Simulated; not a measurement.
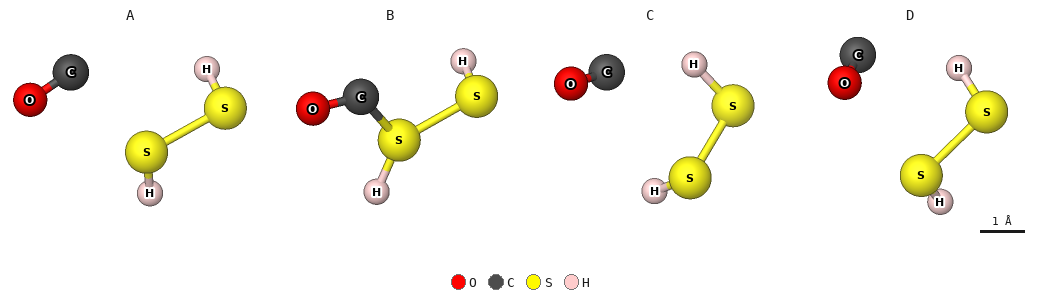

4 geometries from one relaxation of CH2OS2, in shuffled order. Style: ball-and-stick. Shown from a free direction.



These are results of an electronic-structure code, RKS PBE-D4/def2-SVP, not measurements. (force threshold 0.03 eV/Å; at most 250 steps)

Put them in the order of the run, from the start to the converged end.

Answer. B, A, D, C. They are steps 0, 6, 31, 57, at +2.928 eV, +0.123 eV, +0.059 eV relative to the last. The largest moves after the best rigid fit, 1.12 Å, are those of S and H atoms. By element the largest moves are S 1.12 Å, H 1.12 Å, C 0.66 Å, O 0.63 Å. Near-neighbour distances that change, for instance: C–S 1.788 → 3.228 Å, O–S 2.626 → 3.878 Å, S–S 2.040 → 2.089 Å, C–O 1.190 → 1.142 Å. Bonds break: C–S (1.79 → 3.23 Å). Among the angles between lasting bonds that change: S–S–H 137.8° → 98.7°. After 44 accepted moves (57 points after the start) the energy has fallen by 2.928 eV. Largest force component: 2.9 eV/Å at the start, 0.014 eV/Å at the end. The line search rejected the trial steps at points 7, 10, 14, 18, 20, 24, 29, 34 and more of the run, counted from 0. The forces were under the threshold at step 51 (counted from 0), but the run went on from there.

Run time: the run behind this (6 atoms in its input) took 52 s on 2 threads of Arm Neoverse V2. Command: `dft run in.yaml --threads 2 --pin off --events-out ev --progress --plain --max-ram 4352MiB`. The host was shared, so the time is rough. The program was a development build.
